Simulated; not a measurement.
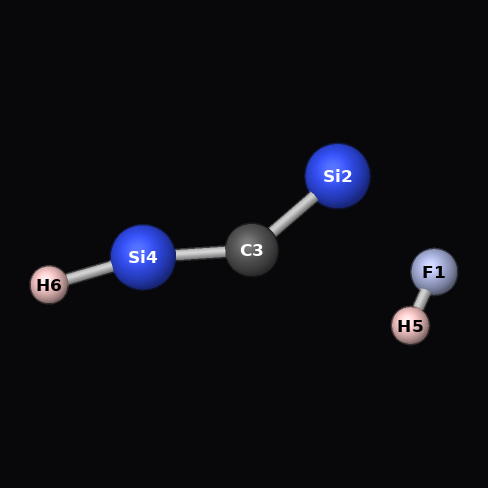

The questions are on Mulliken charges. Charge +1, singlet. The geometry was computed by an optimisation with PBE-D4/def2-SVP. No frequency run is at hand to confirm it as a minimum. Level of theory: RKS PBE-D4/def2-SVP.

Q: Which atom carries the highest charge (most positive or least negative)?

A: Si2 (0.63 e).

Q: And the lowest?

A: C3 (−0.40 e).

List the Mulliken charges.

```
atom  value (e)
  F1      −0.12
 Si2       0.63
  C3      −0.40
 Si4       0.46
  H5       0.30
  H6       0.12
```

Mulliken values depend strongly on the basis set and can even reverse the polarity of a bond.

Timing: a run of the calculation behind this (6 atoms in its input) took 15 s (wall time) on 2 threads of Intel Xeon Platinum 8259CL. The host was shared, and the program was a development build.
